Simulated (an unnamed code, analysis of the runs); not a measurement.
# From contact to tunnelling in a linear Sc chain, part 3 of 5

How fast does the current decay across a gap in a linear Sc chain?

unnamed code; DFT revPBE, plane waves, PAW; relaxation of a chain's period (the session's first sound run).

So far, conductance of the junction (G₀): step 4 (the open system, stretch of the bond -0.2 Å) 2.33.

### 5. Transmission, stretch of the bond 0.3 Å

Level of this step: DFT revPBE, plane waves, PAW; transmission of a junction in a chain (unnamed code).

The bond is now opened by 0.3 Å, the other bonds kept.

The cell differs from the one that the last finished run ended in (c 35.589 → 36.089 Å).

input.yaml reads:

```yaml
crystal:
  lattice:
    - [7.5, 0.0, 0.0]
    - [0.0, 7.5, 0.0]
    - [0.0, 0.0, 36.0888926251]
  atoms:
    - { symbol: Sc, position: [0.5, 0.5, 0.0], spin: 1.06 }
    - { symbol: Sc, position: [0.5, 0.5, 0.082640599], spin: 1.06 }
    - { symbol: Sc, position: [0.5, 0.5, 0.165281199], spin: 1.06 }
    - { symbol: Sc, position: [0.5, 0.5, 0.247921798], spin: 1.06 }
    - { symbol: Sc, position: [0.5, 0.5, 0.330562398], spin: 1.06 }
    - { symbol: Sc, position: [0.5, 0.5, 0.413202997], spin: 1.06 }
    - { symbol: Sc, position: [0.5, 0.5, 0.504156404], spin: 1.06 }
    - { symbol: Sc, position: [0.5, 0.5, 0.586797003], spin: 1.06 }
    - { symbol: Sc, position: [0.5, 0.5, 0.669437602], spin: 1.06 }
    - { symbol: Sc, position: [0.5, 0.5, 0.752078202], spin: 1.06 }
    - { symbol: Sc, position: [0.5, 0.5, 0.834718801], spin: 1.06 }
    - { symbol: Sc, position: [0.5, 0.5, 0.917359401], spin: 1.06 }
magnetization:
  spin_polarized: true
kpoints:
  mp_grid: { grid: [1, 1, 4] }
scf:
  occupations: { method: fermi_dirac, width: 0.05 }
hamiltonian:
  xc: revpbe
output:
  transmission:
    e_range: [-2, 2]
    de: 0.035
    kmesh: [1, 1]
    reduced_basis: true
    leads: [[11, 0]]
  dos: { projected: true, e_range: [-4, 3] }
  write_potential: true
  write_density: true
  volumetric_format: npy
```

On the command line:

```console
$ dft run input.yaml --threads 4 --pin off --max-ram 8192MiB --backend cpu --events-out ev --progress --plain --runs-dir out
```

Numbers of over 12 decimals in the logs are rounded to 6 here.

Output:

```text
[...]
Crystal: 12 atoms, lattice volume = 2030.000 Å³
Basis set: ecut = 420 eV, 39745 PW (Γ)
Bands: 87, of which v1, the nominal top of the filled ones, is band 66 counted from 1 (65 counted from 0)
Symmetry: 16 space group operations
[...]
k-points: 3 of 4
[...]
Starting moments: Σ|m| = 12.72 μB on 12 of 12 sites
[...]
SCF iter   1: F=—  HF=-25632.489470 eV  |F-HF|=—  |Δ(HF+E_count)|=         —  Δρ=1.51e-2 (↑1.51e-2 ↓4.95e-3)  dr2=1.39e1  dr2_m=7.75e-1  M=17.639 μB ∫|m|=17.639 μB  β_m=0.30  ethr=3.10e-3  ⟨swp⟩=8.0  Hψ=4826  notcnv=0
[...]
SCF iter  13: F=-25634.704700 eV  HF=-25634.704700 eV  |F-HF|=1.31e-8  |Δ(HF+E_count)|=   5.12e-7  Δρ=7.05e-7 (↑7.05e-7 ↓5.25e-7)  dr2=2.43e-8  dr2_m=4.45e-9  M=20.819 μB ∫|m|=20.819 μB  ethr=5.33e-11  ⟨swp⟩=10.3  Hψ=3235  notcnv=0
SCF 1 converged in 13 iterations: F = -25634.704700 eV  dr2 = 2.43e-8
[...]
transmission: 90 of 540 steps passed
transmission: 135 of 540 steps passed
[...]
transmission: 540 of 540 steps passed
[...]
SCF converged after 13 iterations
Magnetization: 20.8190 μB (76.4095 up, 55.5905 down)
Absolute magnetization: 20.8190 μB (∫|ρ↑−ρ↓|, with the PAW one-centre terms)
[...]
Per-site moments (μB) at R_I (Å): [(1.067244, 1.230243), (1.073558, 1.230243), (1.061714, 1.230243), (1.076682, 1.230243), (1.062427, 1.230243), (1.040599, 1.230243), (1.040599, 1.230243), (1.062427, 1.230243), (1.076682, 1.230243), (1.061714, 1.230243), (1.073558, 1.230243), (1.067244, 1.230243)]
Free energy (F): -25634.704700 eV
[...]
Internal energy: -25634.443958 eV  (E = F + TS)
E sigma→0 (E₀):  -25634.574329 eV
Entropy (-TS):   -0.260743 eV (-21.729 meV/atom)
Fermi energy:    -0.886846 eV
[...]
--- Band table (eV; the first three rows and the last of 6) ---
  k-point 0 ↑: bands = [... 62 lower, -1.6028, -1.4694, -1.4694, -1.4342, -1.4342, -1.3218, -1.2283, -1.1850, ... 31 higher]
  k-point 1 ↑: bands = [... 62 lower, -1.5205, -1.5205, -1.3762, -1.3762, -1.3687, -1.3167, -1.2544, -1.1978, ... 31 higher]
  k-point 2 ↑: bands = [... 62 lower, -1.5622, -1.5622, -1.3201, -1.3201, -1.3089, -1.2748, -1.2584, -1.2584, ... 31 higher]
  k-point 2 ↓: bands = [... 62 lower, -0.2889, -0.2889, -0.2653, -0.2624, -0.2624, -0.2581, -0.2375, -0.2178, ... 31 higher]
--- Transmission ---
  basis      : 497 plane waves across, 45 finite elements along
  points     : 1, standing for a mesh of 1 x 1
[...]
filled         : 8.7 meV under the level at which it is neutral
    channels       : 4.000000e0 up, 1.000000e0 down
[...]
junction   : crystal 0 to crystal 0, -1.49 to 31.62 Å
    transmission   : 3.161287e0 up, 9.754068e-1 down
[...]
conductance    : 3.0236e14 S/m² at 300 K (3.0286e14 on every other energy)
[...]
resistance     : 2.5579e-4 Ω µm² beyond half of each lead's own
```

It took 44 s on 4 threads of AMD EPYC 9R45, shared host; peak memory 4.2 GiB; 2.6 min of CPU time.

This step gave:

| Quantity | Value |
| --- | --- |
| energy at zero smearing | -25634.5743 eV |
| total moment | 20.82 μB |
| absolute moment | 20.82 μB |
| transmission at the energy nearest the Fermi level, spin up | 3.161 |
| transmission at the energy nearest the Fermi level, spin down | 0.9754 |
| step of the lead's Hamiltonian | 24.3 meV |
| conductance of the lead as this run defines it | 2.667 G₀ |
| conductance of the junction | 2.195 G₀ |

Transmission against energy, zero at the Fermi level:

```
energy (eV)  spin up  spin down
     -2.000    0.962          0
     -1.790    0.973      0.999
     -1.615    0.980      0.995
     -1.405    0.984      0.968
     -1.195    0.987      0.931
     -0.985    0.990      0.949
     -0.810     1.96      0.974
     -0.600     2.71      0.977
     -0.390     2.92      0.959
     -0.215     3.20      0.953
     -0.005     3.16      0.975
      0.205     5.01      0.997
      0.415     4.82       1.68
      0.520     5.03       3.13
      0.590     4.80       3.44
      0.800     2.32       5.72
      0.835     2.10       5.85
      1.010     1.67       5.38
      1.115     1.50       5.42
      1.185     1.39       5.28
      1.395        0       3.71
      1.605        0       1.53
      1.815    0.998      0.989
```

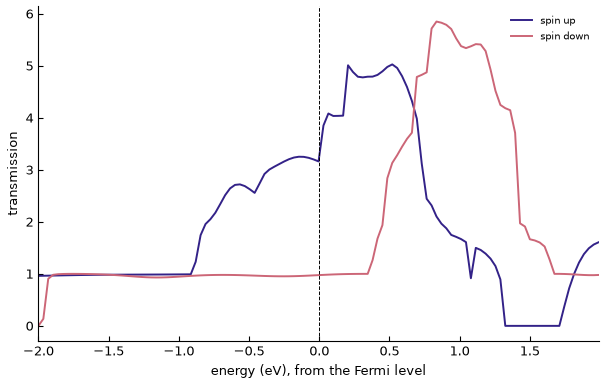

Transmission against energy.

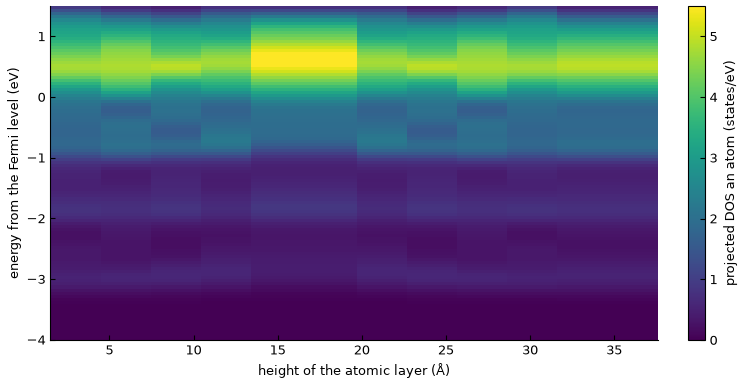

Projected DOS an atom over height of the atomic layer and energy from the Fermi level. Layers: Sc Sc Sc Sc Sc Sc Sc Sc Sc Sc Sc Sc (hydrogen named only where alone); broadened by a Gaussian of 0.15 eV, since few k-points sample the long cell.

The conductance is 2.20 G₀, with 4 spin-up and 1 spin-down channels open in the lead. The conductance is 0.94 times that of the last run that gave one. The lead's Hamiltonian steps by 24.3 meV, which the program lets pass, though it counts in the error estimate. The largest term of the program's error estimate is 5 %.

### 6. Landauer integrals

This step: Landauer integrals over the computed T(E), interpolated linearly between its energies (analysis of the runs above).

Conductance and thermopower are moments of T(E) over the thermal window; sliding the window along E stands for a gate that leaves T(E) rigid.

Numbers from this step:

| Item | Value |
| --- | --- |
| conductance at 300 K, interpolated from T(E) | 2.225 G₀ |
| thermopower at 300 K | -9.972 μV/K |
| Lorenz number over L0 | 1.030 |
| spin polarisation of the transmission | 53.91 % |

T(E) held rigid; rough near sharp steps of T(E). The conductance at 300 K by shift of the leads' level:

```
shift of the leads' level (eV)  conductance at 300 K (G₀)
                         -1.50                      0.983
                         -1.25                      0.962
                         -1.00                      0.972
                         -0.75                       1.56
                         -0.50                       1.81
                         -0.25                       2.05
                          0.00                       2.23
                          0.25                       2.90
                          0.50                       3.87
                          0.75                       3.94
                          1.00                       3.55
                          1.25                       2.84
                          1.50                      0.902
```

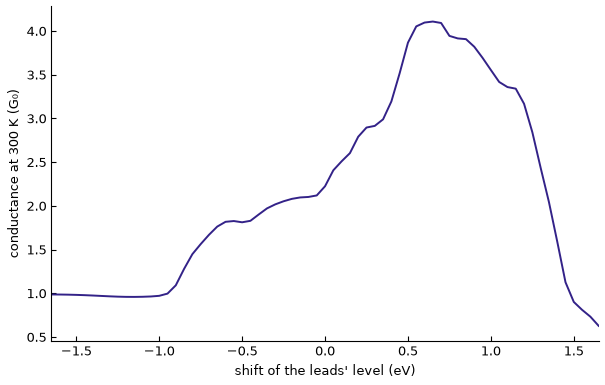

Conductance at 300 K, plotted against shift of the leads' level.

T(E) held rigid; rough near sharp steps of T(E). Table of thermopower at 300 K by shift of the leads' level:

```
shift of the leads' level (eV)  thermopower at 300 K (μV/K)
                          -1.6                        0.176
                          -1.4                        0.655
                          -1.2                        0.216
                          -1.0                        -2.52
                          -0.8                        -13.9
                          -0.6                        -2.56
                          -0.4                        -5.63
                          -0.2                        -1.56
                           0.0                        -9.97
                           0.2                        -8.33
                           0.4                        -12.0
                           0.6                       -0.827
                           0.8                        0.120
                           1.0                         5.56
                           1.2                         11.6
                           1.4                         44.0
                           1.6                         18.4
```

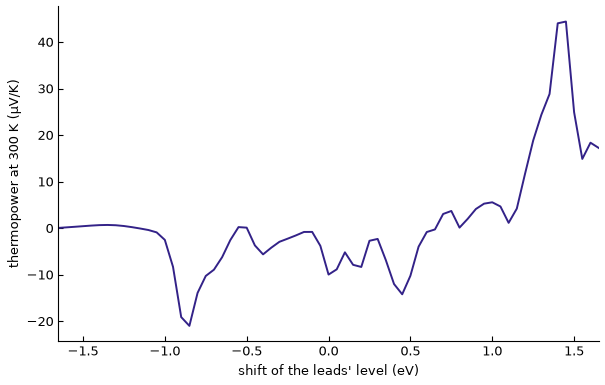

Thermopower at 300 K against shift of the leads' level.

The two levels move by half the bias each and T(E) is held rigid. Table of current from the zero-bias T(E) by bias:

```
bias (V)  current from the zero-bias T(E) (μA)
   0.000                                     0
   0.100                                  17.4
   0.200                                  35.1
   0.300                                  53.1
   0.400                                  71.6
   0.500                                  90.7
   0.600                                   110
   0.700                                   129
   0.800                                   148
   0.900                                   169
   1.000                                   190
   1.100                                   212
   1.200                                   235
   1.300                                   258
   1.400                                   281
   1.500                                   303
   1.600                                   324
   1.700                                   344
   1.800                                   364
   1.900                                   382
   2.000                                   400
```

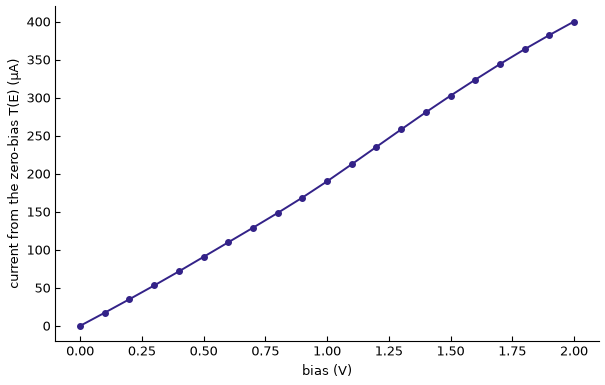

Current from the zero-bias T(E), plotted against bias.

By hand, Mott's formula: S = −(π²k²T/3e) d ln T/dE, and π²k²T/3e = 7.33 μV/K × eV at 300 K. The computed T is 4.20 at -0.075 eV and 5.07 at +0.065 eV (both spins added), so d ln T/dE ≈ 1.35 per eV and S ≈ -9.88 μV/K, against -9.97 from the integrals.

The thermopower is -9.97 μV/K. The Lorenz ratio is 1.03, where the Wiedemann-Franz law gives 1. Moving the level by up to 0.1 eV either way gives -10.0 to -0.80 μV/K.

### 7. Transmission, stretch of the bond 0.7 Å

This step: DFT revPBE, plane waves, PAW; transmission of a junction in a chain (unnamed code).

The bond is now opened by 0.7 Å, the other bonds kept.

The cell differs from the one that the last finished run ended in (c 36.089 → 36.489 Å).

input.yaml, the sections that differ from step 5:

```yaml
crystal:
  lattice:
    - [7.5, 0.0, 0.0]
    - [0.0, 7.5, 0.0]
    - [0.0, 0.0, 36.4888926251]
  atoms:
    - { symbol: Sc, position: [0.5, 0.5, 0.0], spin: 1.06 }
    - { symbol: Sc, position: [0.5, 0.5, 0.081734673], spin: 1.06 }
    - { symbol: Sc, position: [0.5, 0.5, 0.163469347], spin: 1.06 }
    - { symbol: Sc, position: [0.5, 0.5, 0.24520402], spin: 1.06 }
    - { symbol: Sc, position: [0.5, 0.5, 0.326938693], spin: 1.06 }
    - { symbol: Sc, position: [0.5, 0.5, 0.408673367], spin: 1.06 }
    - { symbol: Sc, position: [0.5, 0.5, 0.50959196], spin: 1.06 }
    - { symbol: Sc, position: [0.5, 0.5, 0.591326633], spin: 1.06 }
    - { symbol: Sc, position: [0.5, 0.5, 0.673061307], spin: 1.06 }
    - { symbol: Sc, position: [0.5, 0.5, 0.75479598], spin: 1.06 }
    - { symbol: Sc, position: [0.5, 0.5, 0.836530653], spin: 1.06 }
    - { symbol: Sc, position: [0.5, 0.5, 0.918265327], spin: 1.06 }
# magnetization, kpoints, scf, hamiltonian, output: as in step 5
```

Output:

```text
[...]
Crystal: 12 atoms, lattice volume = 2052.500 Å³
Basis set: ecut = 420 eV, 40097 PW (Γ)
Bands: 87, of which v1, the nominal top of the filled ones, is band 66 counted from 1 (65 counted from 0)
Symmetry: 16 space group operations
[...]
k-points: 3 of 4
[...]
Starting moments: Σ|m| = 12.72 μB on 12 of 12 sites
[...]
filled         : 5.7 meV under the level at which it is neutral
    channels       : 4.000000e0 up, 1.000000e0 down
[...]
junction   : crystal 0 to crystal 0, -1.49 to 32.02 Å
    transmission   : 1.870113e0 up, 9.934488e-1 down
[...]
conductance    : 2.1006e14 S/m² at 300 K (2.0988e14 on every other energy)
[...]
resistance     : 1.0424e-4 Ω µm² beyond half of each lead's own
[key lines of the parts left out:]
SCF converged after 16 iterations
Magnetization: 20.7155 μB (76.3578 up, 55.6422 down)
Free energy (F): -25634.600019 eV
Fermi energy:    -0.915387 eV
```

It took 47 s on 4 threads; peak memory 4.2 GiB.

The transmission by energy, zero at the Fermi level:

```
energy (eV)  spin up  spin down
    -2.0000    0.757          0
    -1.7550    0.817      0.872
    -1.5100    0.866      0.999
    -1.2650    0.895      0.939
    -0.9850    0.925      0.919
    -0.7400     1.23      0.969
    -0.4950     1.79      0.955
    -0.2500     1.84      0.946
    -0.0050     1.87      0.993
     0.2050     3.19      0.992
     0.2400     2.83      0.988
     0.4850     2.68       1.54
     0.7650     1.53       3.87
     0.8350     1.40       4.93
     1.0100     1.14       3.66
     1.2550    0.618       2.92
     1.5000        0       1.22
     1.7450    0.117      0.952
```

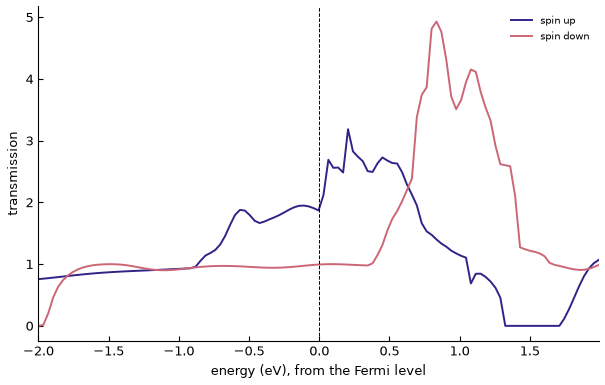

Transmission, plotted against energy.

The conductance is 1.53 G₀, with 4 spin-up and 1 spin-down channels open in the lead. The conductance is 0.69 times that of the last run that gave one. The lead's Hamiltonian steps by 39.2 meV, which the program calls too much for a lead. The largest term of the program's error estimate is 10 %.

### 8. Transmission between the leads, stretch of the bond 1.2 Å

The bond is now opened by 1.2 Å, the other bonds kept.

The cell differs from the one that the last finished run ended in (c 36.489 → 36.989 Å).

input.yaml, the sections that differ from step 7:

```yaml
crystal:
  lattice:
    - [7.5, 0.0, 0.0]
    - [0.0, 7.5, 0.0]
    - [0.0, 0.0, 36.9888926251]
  atoms:
    - { symbol: Sc, position: [0.5, 0.5, 0.0], spin: 1.06 }
    - { symbol: Sc, position: [0.5, 0.5, 0.080629819], spin: 1.06 }
    - { symbol: Sc, position: [0.5, 0.5, 0.161259638], spin: 1.06 }
    - { symbol: Sc, position: [0.5, 0.5, 0.241889457], spin: 1.06 }
    - { symbol: Sc, position: [0.5, 0.5, 0.322519276], spin: 1.06 }
    - { symbol: Sc, position: [0.5, 0.5, 0.403149095], spin: 1.06 }
    - { symbol: Sc, position: [0.5, 0.5, 0.516221086], spin: 1.06 }
    - { symbol: Sc, position: [0.5, 0.5, 0.596850905], spin: 1.06 }
    - { symbol: Sc, position: [0.5, 0.5, 0.677480724], spin: 1.06 }
    - { symbol: Sc, position: [0.5, 0.5, 0.758110543], spin: 1.06 }
    - { symbol: Sc, position: [0.5, 0.5, 0.838740362], spin: 1.06 }
    - { symbol: Sc, position: [0.5, 0.5, 0.919370181], spin: 1.06 }
# magnetization, kpoints, scf, hamiltonian, output: as in step 7
```

Output:

```text
[...]
Crystal: 12 atoms, lattice volume = 2080.625 Å³
Basis set: ecut = 420 eV, 40739 PW (Γ)
Bands: 87, of which v1, the nominal top of the filled ones, is band 66 counted from 1 (65 counted from 0)
Symmetry: 16 space group operations
[...]
k-points: 3 of 4
[...]
Starting moments: Σ|m| = 12.72 μB on 12 of 12 sites
[...]
filled         : 5.9 meV under the level at which it is neutral
    channels       : 4.000000e0 up, 1.000000e0 down
[...]
junction   : crystal 0 to crystal 0, -1.49 to 32.52 Å
    transmission   : 1.135910e0 up, 9.321548e-1 down
[...]
conductance    : 1.4717e14 S/m² at 300 K (1.4689e14 on every other energy)
[...]
resistance     : 9.9640e-4 Ω µm² beyond half of each lead's own
[key lines of the parts left out:]
SCF converged after 15 iterations
Magnetization: 20.5674 μB (76.2837 up, 55.7163 down)
Free energy (F): -25634.421956 eV
Fermi energy:    -0.955558 eV
```

Run time: 51 s. Hardware: 4 threads; peak memory 4.3 GiB.

Table of transmission by energy, zero at the Fermi level:

```
energy (eV)  spin up  spin down
     -2.000    0.384          0
     -1.790    0.448      0.241
     -1.615    0.514      0.578
     -1.405    0.583      0.844
     -1.195    0.649      0.998
     -0.985    0.727      0.988
     -0.810    0.826      0.998
     -0.600     1.07      0.999
     -0.390     1.06      0.994
     -0.215     1.11      1.000
     -0.005     1.14      0.932
      0.065     1.56      0.890
      0.205     1.82      0.824
      0.415     1.45      0.871
      0.590     1.41       1.26
      0.800     1.13       3.34
      1.010    0.976       1.87
      1.115    0.616       3.04
      1.150    0.666       3.02
      1.185    0.634       2.71
      1.395        0       1.38
      1.605        0       1.04
      1.815    0.214      0.777
```

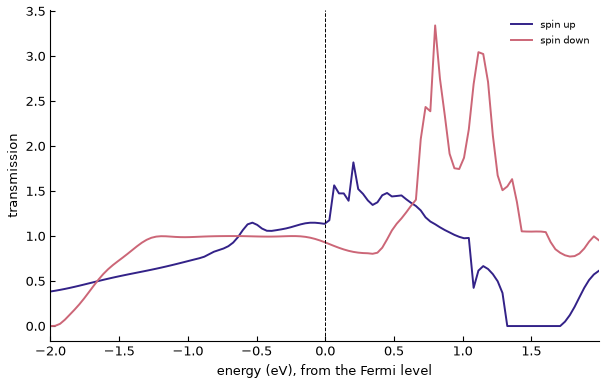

Transmission against energy.

The conductance is 1.07 G₀, with 4 spin-up and 1 spin-down channels open in the lead. The conductance is 0.70 times that of the last run that gave one. The lead's Hamiltonian steps by 48.6 meV, which the program calls too much for a lead. The largest term of the program's error estimate is 10 %.

### 9. Transmission between the leads, stretch of the bond 1.8 Å

The bond is now opened by 1.8 Å, the other bonds kept.

The cell differs from the one that the last finished run ended in (c 36.989 → 37.589 Å).

input.yaml reads:

```yaml
crystal:
  lattice:
    - [7.5, 0.0, 0.0]
    - [0.0, 7.5, 0.0]
    - [0.0, 0.0, 37.5888926251]
  atoms:
    - { symbol: Sc, position: [0.5, 0.5, 0.0], spin: 1.06 }
    - { symbol: Sc, position: [0.5, 0.5, 0.079342793], spin: 1.06 }
    - { symbol: Sc, position: [0.5, 0.5, 0.158685586], spin: 1.06 }
    - { symbol: Sc, position: [0.5, 0.5, 0.238028378], spin: 1.06 }
    - { symbol: Sc, position: [0.5, 0.5, 0.317371171], spin: 1.06 }
    - { symbol: Sc, position: [0.5, 0.5, 0.396713964], spin: 1.06 }
    - { symbol: Sc, position: [0.5, 0.5, 0.523943243], spin: 1.06 }
    - { symbol: Sc, position: [0.5, 0.5, 0.603286036], spin: 1.06 }
    - { symbol: Sc, position: [0.5, 0.5, 0.682628829], spin: 1.06 }
    - { symbol: Sc, position: [0.5, 0.5, 0.761971622], spin: 1.06 }
    - { symbol: Sc, position: [0.5, 0.5, 0.841314414], spin: 1.06 }
    - { symbol: Sc, position: [0.5, 0.5, 0.920657207], spin: 1.06 }
magnetization:
  spin_polarized: true
kpoints:
  mp_grid: { grid: [1, 1, 4] }
scf:
  occupations: { method: fermi_dirac, width: 0.05 }
hamiltonian:
  xc: revpbe
output:
  transmission:
    e_range: [-2, 2]
    de: 0.035
    kmesh: [1, 1]
    reduced_basis: true
    leads: [[11, 0]]
  dos: { projected: true, e_range: [-4, 3] }
  write_potential: true
  write_density: true
  volumetric_format: npy
  elf: true
```

Output:

```text
[...]
Crystal: 12 atoms, lattice volume = 2114.375 Å³
Basis set: ecut = 420 eV, 41413 PW (Γ)
Bands: 87, of which v1, the nominal top of the filled ones, is band 66 counted from 1 (65 counted from 0)
Symmetry: 16 space group operations
[...]
k-points: 3 of 4
[...]
Starting moments: Σ|m| = 12.72 μB on 12 of 12 sites
[...]
filled         : 9.5 meV under the level at which it is neutral
    channels       : 4.000000e0 up, 1.000000e0 down
[...]
junction   : crystal 0 to crystal 0, -1.49 to 33.12 Å
    transmission   : 6.874937e-1 up, 5.262375e-1 down
[...]
conductance    : 8.4640e13 S/m² at 300 K (8.4566e13 on every other energy)
[...]
resistance     : 7.4381e-3 Ω µm² beyond half of each lead's own
[key lines of the parts left out:]
SCF converged after 16 iterations
Magnetization: 20.2878 μB (76.1439 up, 55.8561 down)
Free energy (F): -25634.233161 eV
Fermi energy:    -1.002132 eV
```

Wall time 49 s (4 threads); peak memory 4.3 GiB.

Transmission against energy, zero at the Fermi level:

```
energy (eV)  spin up  spin down
    -2.0000    0.124          0
    -1.7550    0.160     0.0680
    -1.5100    0.212      0.254
    -1.2650    0.266      0.530
    -0.9850    0.384      0.921
    -0.7400    0.547      0.896
    -0.4950    0.686      0.940
    -0.2500    0.662      0.853
    -0.0050    0.687      0.526
     0.2400    0.855      0.427
     0.4850    0.959      0.711
     0.6950     1.04       2.03
     0.7650     1.04       2.10
     1.0100    0.992       1.21
     1.1500    0.671       2.09
     1.2550    0.528       1.12
     1.5000        0       1.02
     1.7450   0.0200      0.560
```

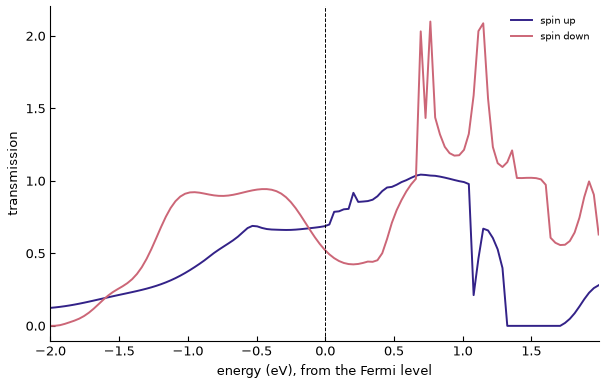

Transmission against energy.

The conductance is 0.614 G₀, with 4 spin-up and 1 spin-down channels open in the lead. The conductance is 0.58 times that of the last run that gave one. The lead's Hamiltonian steps by 61.4 meV, which the program calls too much for a lead. The largest term of the program's error estimate is 12 %.

(Part 3 of 5 ends here.)

[Logs are printed without paths, hosts, clocks, repeated set-up lines and the standing remarks that a program may print on its own settings, such as how far it seeks lower states.]

[Hosts, paths, dates, database ids (printed as entryN), source tags and the programs' standing remarks are cut or masked in the printed files.]
